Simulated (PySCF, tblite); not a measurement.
# C₄H₁₂PS+: a rotation path, then NMR shifts on frames, part 2 of 2

tblite 0.8.0 and PySCF 2.14.0. Atoms count from 0. Earlier steps stand in the parts before.

### 5 Nuclear shieldings: image 6, PBE0/pcSseg-1

What the job is given:

```
{"job": {"kind": "nmr", "xc": "PBE0", "basis": "pcSseg-1", "pop": false}, "charge": 1, "multiplicity": 1}
C      2.986700    -0.343400    -0.063300
S      1.471400     0.520300    -0.549000
C      0.530800     0.425100     1.039500
P     -1.192300     0.065300     0.586400
C     -1.889900     1.461100    -0.308200
C     -1.308400    -1.457800    -0.365100
H      2.759900    -1.361200     0.242100
H      3.617000    -0.356800    -0.946500
H      3.476200     0.211800     0.731700
H      0.600100     1.373100     1.578800
H      0.937300    -0.379500     1.654800
H     -1.914000    -0.094200     1.752800
H     -1.273100     1.664400    -1.186100
H     -2.908700     1.229300    -0.620500
H     -1.900400     2.344000     0.332200
H     -0.918500    -2.295900     0.212200
H     -0.731200    -1.348100    -1.284800
H     -2.351600    -1.651300    -0.613100
```

Level: GIAO PBE0/pcSseg-1 NMR shielding, non-relativistic, gas phase.

The log of the run:

```text
coarse grid: 15032 points
cycle   1  E = -898.3549048227  dE =  6.717e-01  |g| = 4.101e-01  |ddm| = 3.626e+00
cycle   2  E = -898.3497297315  dE =  5.175e-03  |g| = 4.379e-01  |ddm| = 9.961e-01
cycle   3  E = -898.3989127997  dE = -4.918e-02  |g| = 5.053e-02  |ddm| = 5.237e-01
cycle   4  E = -898.3993959958  dE = -4.832e-04  |g| = 2.633e-02  |ddm| = 6.540e-02
cycle   5  E = -898.3995693313  dE = -1.733e-04  |g| = 4.241e-03  |ddm| = 2.595e-02
cycle   6  E = -898.3995740738  dE = -4.743e-06  |g| = 9.296e-04  |ddm| = 5.881e-03
final grid: 132968 points
cycle   7  E = -898.4378700923  dE = -2.869e-05  |g| = 1.059e-02  |ddm| = 2.779e-02
cycle   8  E = -898.4378587830  dE =  1.131e-05  |g| = 1.257e-02  |ddm| = 1.744e-02
cycle   9  E = -898.4378972381  dE = -3.846e-05  |g| = 7.167e-04  |ddm| = 1.034e-02
cycle  10  E = -898.4378973727  dE = -1.346e-07  |g| = 1.584e-04  |ddm| = 8.920e-04
cycle  11  E = -898.4378973786  dE = -5.871e-09  |g| = 4.936e-05  |ddm| = 1.765e-04
cycle  12  E = -898.4378973791  dE = -5.900e-10  |g| = 1.816e-05  |ddm| = 7.156e-05
converged SCF energy = -898.4378973791

GIAO shielding tensors (ppm)
atom      isotropic    diamagn.    paramagn.     s11        s22        s33       span
  0 C      162.032     251.603     -89.571    138.142    161.528    186.427     48.285
  1 S      564.548    1059.544    -494.996    408.949    482.159    802.536    393.587
  2 C      157.318     260.027    -102.709    139.499    159.213    173.242     33.744
  3 P      341.750     969.781    -628.031    286.227    361.924    377.098     90.871
  4 C      181.837     255.707     -73.870    169.522    182.882    193.106     23.585
  5 C      182.516     255.844     -73.329    169.929    181.334    196.283     26.354
  6 H       29.292      30.739      -1.446     23.344     28.246     36.287     12.943
  7 H       29.062      28.321       0.741     23.792     25.288     38.108     14.316
  8 H       28.752      28.612       0.140     23.179     26.444     36.633     13.454
  9 H       27.865      32.007      -4.142     22.351     26.212     35.031     12.681
 10 H       29.283      33.618      -4.335     24.002     28.401     35.447     11.446
 11 H       25.734      29.557      -3.822     21.886     22.418     32.899     11.013
 12 H       29.358      31.074      -1.716     23.636     29.430     35.009     11.373
 13 H       29.798      27.814       1.984     24.237     26.840     38.316     14.080
 14 H       29.762      28.702       1.059     24.504     26.562     38.218     13.714
 15 H       29.877      30.142      -0.265     24.635     26.880     38.116     13.481
 16 H       28.530      31.249      -2.719     22.855     28.566     34.168     11.312
 17 H       29.833      28.276       1.557     24.459     26.848     38.192     13.733
```

Run time: 12 s. Hardware: 1 thread of AMD EPYC 9B45, shared host; peak memory 0.82 GiB.

In short: δ C2 29.6, C0 24.9, C4 5.1, C5 4.4, H11 5.98, H9 3.85 ppm.

### 6 Shielding tensors: image 7, PBE0/pcSseg-1

What the job is given:

```
{"job": {"kind": "nmr", "xc": "PBE0", "basis": "pcSseg-1", "pop": false}, "charge": 1, "multiplicity": 1}
C      2.896000    -0.418300    -0.095700
S      1.491000     0.653500    -0.493400
C      0.530500     0.514500     1.079600
P     -1.168300     0.081800     0.595700
C     -1.906100     1.447800    -0.312300
C     -1.199700    -1.443100    -0.359800
H      2.557300    -1.428800     0.116100
H      3.527900    -0.420400    -0.977900
H      3.438600     0.004500     0.744800
H      0.550900     1.466300     1.615400
H      0.964300    -0.267800     1.703600
H     -1.909200    -0.111600     1.745200
H     -1.281300     1.678100    -1.177900
H     -2.908000     1.173700    -0.644500
H     -1.966400     2.328900     0.327800
H     -0.786500    -2.265300     0.224200
H     -0.611100    -1.306700    -1.268600
H     -2.228700    -1.680800    -0.628200
```

With the program's defaults for keys left out, this is: GIAO PBE0/pcSseg-1 NMR shielding, non-relativistic, gas phase.

The log of the run:

```text
coarse grid: 15032 points
cycle   1  E = -898.3554730072  dE =  6.712e-01  |g| = 4.092e-01  |ddm| = 3.627e+00
cycle   2  E = -898.3503374877  dE =  5.136e-03  |g| = 4.363e-01  |ddm| = 1.011e+00
cycle   3  E = -898.3992204853  dE = -4.888e-02  |g| = 5.042e-02  |ddm| = 5.313e-01
cycle   4  E = -898.3997019992  dE = -4.815e-04  |g| = 2.623e-02  |ddm| = 6.568e-02
cycle   5  E = -898.3998743466  dE = -1.723e-04  |g| = 4.249e-03  |ddm| = 2.589e-02
cycle   6  E = -898.3998791057  dE = -4.759e-06  |g| = 8.570e-04  |ddm| = 5.765e-03
final grid: 132968 points
cycle   7  E = -898.4380159940  dE = -2.953e-05  |g| = 1.040e-02  |ddm| = 2.772e-02
cycle   8  E = -898.4380054261  dE =  1.057e-05  |g| = 1.228e-02  |ddm| = 1.689e-02
cycle   9  E = -898.4380421438  dE = -3.672e-05  |g| = 6.933e-04  |ddm| = 9.981e-03
cycle  10  E = -898.4380422699  dE = -1.261e-07  |g| = 1.590e-04  |ddm| = 8.877e-04
cycle  11  E = -898.4380422758  dE = -5.896e-09  |g| = 4.897e-05  |ddm| = 1.781e-04
cycle  12  E = -898.4380422764  dE = -5.859e-10  |g| = 1.799e-05  |ddm| = 7.009e-05
converged SCF energy = -898.4380422764

GIAO shielding tensors (ppm)
atom      isotropic    diamagn.    paramagn.     s11        s22        s33       span
  0 C      161.825     251.737     -89.912    137.009    161.974    186.492     49.483
  1 S      568.720    1059.234    -490.514    407.139    493.141    805.879    398.740
  2 C      156.937     259.724    -102.786    139.069    157.775    173.968     34.899
  3 P      342.970     969.669    -626.698    286.424    362.752    379.735     93.310
  4 C      182.053     255.708     -73.655    169.550    183.025    193.584     24.034
  5 C      183.144     256.074     -72.929    170.481    181.679    197.274     26.793
  6 H       29.354      31.151      -1.797     23.304     28.666     36.092     12.788
  7 H       29.113      28.376       0.737     23.884     25.247     38.207     14.323
  8 H       28.755      28.626       0.130     23.209     26.439     36.619     13.411
  9 H       27.856      31.700      -3.845     22.179     26.245     35.144     12.966
 10 H       29.299      33.425      -4.126     24.060     28.348     35.488     11.428
 11 H       25.712      29.527      -3.816     21.803     22.406     32.925     11.122
 12 H       29.333      30.986      -1.653     23.595     29.436     34.967     11.372
 13 H       29.807      27.864       1.943     24.241     26.839     38.341     14.100
 14 H       29.800      28.590       1.210     24.523     26.554     38.325     13.802
 15 H       29.908      30.307      -0.398     24.674     26.916     38.135     13.461
 16 H       28.541      31.354      -2.813     22.951     28.527     34.145     11.193
 17 H       29.836      28.452       1.384     24.453     26.830     38.225     13.772
```

Run time: 12 s. Hardware: 1 thread of AMD EPYC 9B45, shared host; peak memory 0.83 GiB.

In short: δ C2 30.0, C0 25.1, C4 4.9, C5 3.8, H11 6.01, H9 3.86 ppm.

### 7 NMR shieldings: image 8, PBE0/pcSseg-1

What the job is given:

```
{"job": {"kind": "nmr", "xc": "PBE0", "basis": "pcSseg-1", "pop": false}, "charge": 1, "multiplicity": 1}
C      2.775100    -0.457000    -0.165600
S      1.511300     0.822100    -0.386500
C      0.524800     0.582600     1.157000
P     -1.146100     0.095100     0.626200
C     -1.880100     1.420500    -0.342800
C     -1.096400    -1.437400    -0.316800
H      2.320700    -1.442800    -0.137600
H      3.428900    -0.376800    -1.028900
H      3.342200    -0.254900     0.737700
H      0.489600     1.521100     1.714200
H      0.987300    -0.192200     1.768200
H     -1.926800    -0.108500     1.749200
H     -1.230400     1.630400    -1.195400
H     -2.863800     1.115800    -0.700500
H     -1.978900     2.322300     0.262200
H     -0.718800    -2.254400     0.297800
H     -0.446700    -1.296100    -1.182500
H     -2.100700    -1.683400    -0.661900
```

Level: GIAO PBE0/pcSseg-1 NMR shielding, non-relativistic, gas phase.

The log of the run:

```text
coarse grid: 15032 points
cycle   1  E = -898.3560043638  dE =  6.709e-01  |g| = 4.089e-01  |ddm| = 3.629e+00
cycle   2  E = -898.3508653865  dE =  5.139e-03  |g| = 4.354e-01  |ddm| = 1.028e+00
cycle   3  E = -898.3996586942  dE = -4.879e-02  |g| = 5.034e-02  |ddm| = 5.399e-01
cycle   4  E = -898.4001392600  dE = -4.806e-04  |g| = 2.611e-02  |ddm| = 6.498e-02
cycle   5  E = -898.4003102222  dE = -1.710e-04  |g| = 4.318e-03  |ddm| = 2.569e-02
cycle   6  E = -898.4003151236  dE = -4.901e-06  |g| = 7.864e-04  |ddm| = 5.735e-03
final grid: 132968 points
cycle   7  E = -898.4387085924  dE = -3.040e-05  |g| = 1.013e-02  |ddm| = 2.845e-02
cycle   8  E = -898.4386987187  dE =  9.874e-06  |g| = 1.196e-02  |ddm| = 1.639e-02
cycle   9  E = -898.4387335081  dE = -3.479e-05  |g| = 6.589e-04  |ddm| = 9.584e-03
cycle  10  E = -898.4387336213  dE = -1.132e-07  |g| = 1.648e-04  |ddm| = 8.790e-04
cycle  11  E = -898.4387336277  dE = -6.331e-09  |g| = 4.949e-05  |ddm| = 1.835e-04
cycle  12  E = -898.4387336283  dE = -6.082e-10  |g| = 1.794e-05  |ddm| = 7.008e-05
converged SCF energy = -898.4387336283

GIAO shielding tensors (ppm)
atom      isotropic    diamagn.    paramagn.     s11        s22        s33       span
  0 C      162.018     251.921     -89.903    137.743    161.419    186.893     49.150
  1 S      569.931    1058.832    -488.901    402.048    505.087    802.660    400.612
  2 C      156.601     259.413    -102.812    139.570    156.212    174.021     34.451
  3 P      343.608     969.539    -625.931    288.258    363.583    378.983     90.725
  4 C      182.222     255.774     -73.552    169.616    182.518    194.532     24.916
  5 C      183.899     256.395     -72.496    170.915    182.735    198.046     27.131
  6 H       29.392      31.567      -2.175     23.124     29.197     35.856     12.732
  7 H       29.130      28.378       0.752     23.937     25.179     38.273     14.336
  8 H       28.876      28.772       0.104     23.463     26.500     36.665     13.202
  9 H       27.943      31.356      -3.413     22.034     26.328     35.467     13.433
 10 H       29.226      33.123      -3.898     24.129     28.056     35.491     11.362
 11 H       25.641      29.365      -3.724     21.678     22.293     32.953     11.276
 12 H       29.154      30.937      -1.783     23.329     29.471     34.661     11.331
 13 H       29.834      28.013       1.821     24.306     26.842     38.352     14.046
 14 H       29.837      28.561       1.276     24.542     26.515     38.454     13.913
 15 H       29.901      30.256      -0.355     24.733     26.747     38.222     13.489
 16 H       28.757      31.686      -2.928     23.292     28.713     34.267     10.975
 17 H       29.831      28.691       1.141     24.383     26.865     38.245     13.862
```

Run time: 12 s. Hardware: 1 thread of AMD EPYC 9B45, shared host; peak memory 0.82 GiB.

In short: δ C2 30.3, C0 24.9, C4 4.7, C5 3.0, H11 6.08, H9 3.77 ppm.

### 8 Run by run: NMR shifts

Shifts (ppm) of some atoms, chosen among heavy atoms and hydrogens apart, with basis size and wall time:

```tsv
frame	C2	C0	C5	H10	H9	S1	P3	functions	time
image 0	28.9	23.7	5.0	3.63	2.60	-51	-22.1	176	16 s
image 3	28.9	23.7	5.4	2.90	3.35	-46	-20.9	176	12 s
image 6	29.6	24.9	4.4	2.43	3.85	-61	-23.4	176	12 s
image 7	30.0	25.1	3.8	2.42	3.86	-65	-24.6	176	12 s
image 8	30.3	24.9	3.0	2.49	3.77	-66	-25.2	176	12 s
```

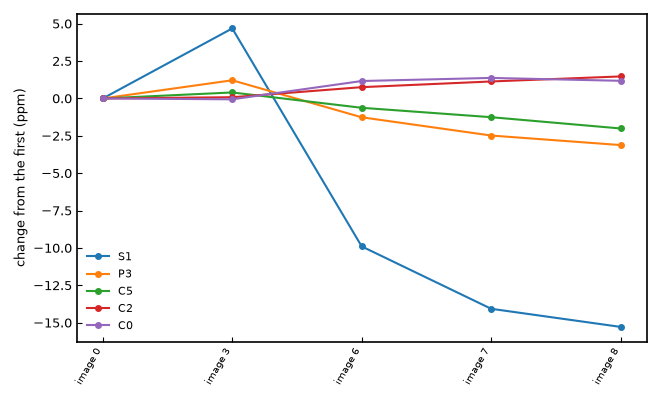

How five of the tabulated atoms move from run to run.

### 9 Outcome

What follows sums up all 2 parts.

| quantity | value |
| --- | --- |
| barrier | 0.009 eV (0.2 kcal/mol) at image 6 |
| end to end (GFN2-xTB) | 0.005 eV |
| 13C shifts against TMS (PBE0/pcSseg-1, image 0) | 28.9, 23.7, 5.1, 5.0 ppm |
| 1H shifts against TMS (PBE0/pcSseg-1, image 0) | 6.00, 3.63, 2.98, 2.79, 2.75, 2.60, 2.56, 2.46, 2.01, 1.94, 1.93, 1.93 ppm |
| 33S shifts against CS2 (PBE0/pcSseg-1, image 0) | -51 ppm |
| 31P shifts against H3PO4 (PBE0/pcSseg-1, image 0) | -22.1 ppm |
| range of the shift of S1 | -66 to -46 ppm |

What this shows: Along the band the dihedral turns by 84°, and the top (dihedral 221°) lies 0.2 kcal/mol above the start (GFN2-xTB, rough), so at room temperature this motion is fast. The top was not checked by a frequency run. Shifts at one fixed geometry are not the observed spectrum, which averages over the motion. In the first frame run (image 0): The widest tensor belongs to S1: span 376 ppm, with a paramagnetic part of -505 ppm. By nearest atom (PBE0/pcSseg-1), the HOMO sits on S1 77 % and the LUMO on H11 25 %; P3 21 %. Across the 5 runs the shift of S1 moves most, between -66 (image 8) and -46 ppm (image 3).
